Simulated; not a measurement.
```yaml
crystal:
  periodic: [false, false, false]
  atoms:
    - {symbol: S, position_ang: [-1.582800, -0.955100, 0.186500]}
    - {symbol: S, position_ang: [-0.705200, 0.988500, 0.142200]}
    - {symbol: Te, position_ang: [1.891900, 0.664000, -0.413100]}
    - {symbol: H, position_ang: [-1.941300, -1.087700, -1.089700]}
    - {symbol: H, position_ang: [2.167700, 0.449400, 1.274200]}
basis:
  gaussian: {orbitals: def2-TZVPP}
correlation: {method: ccsd_t}
output: {forces: true}
```

Geometry: atoms displaced at random (about 0.05 Å) from a stationary point of GFN2-xTB.

Describe the molecule in this file.

Formula H₂S₂Te. Its SMILES string is `SS[TeH]`. Coordination: 2 S bent; 1 Te bent.

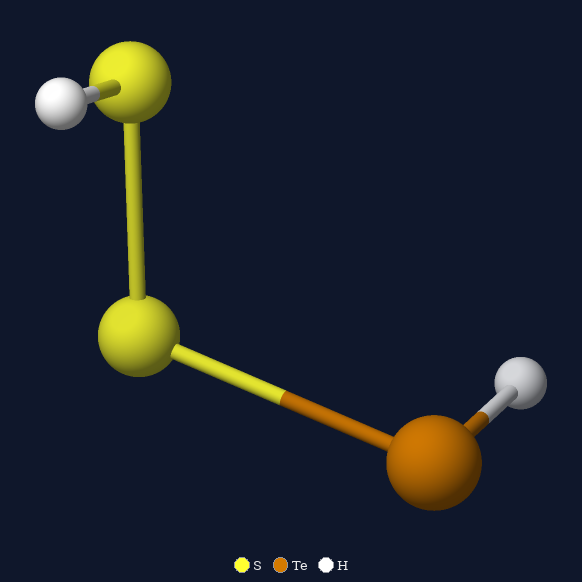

The picture comes from a calculation with the program.

The CCSD(T)/def2-TZVPP run behind this (5 atoms in its input) took 2.4 min of wall time on 4 threads (processor not recorded). The program was a development build.
